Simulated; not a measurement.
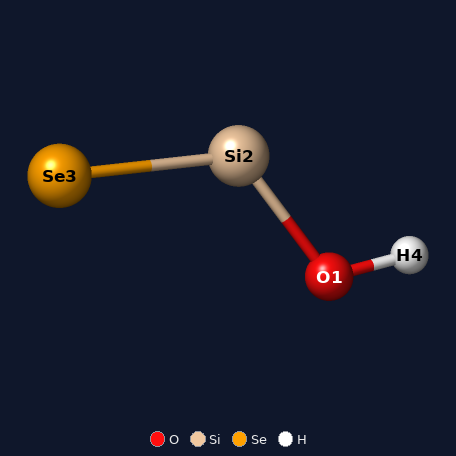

The species is neutral and a spin doublet. Computed geometry: PBE-D4/def2-SVP optimisation. No frequency run is at hand to confirm it as a minimum.

> How are the neighbours of atom 1 arranged?

O1 has 2 neighbours (Si2 at 1.68, H4 at 0.98 Å); the arrangement is bent.

> How are the neighbours of atom 2 arranged?

Si2 has 2 neighbours (O1 at 1.68, Se3 at 2.12 Å); the arrangement is bent.

Time and hardware: the calculation behind this (4 atoms in its input) took 13 s of wall time on 2 threads of Intel Xeon Platinum 8259CL. The host was shared with other jobs. The program was a development build.
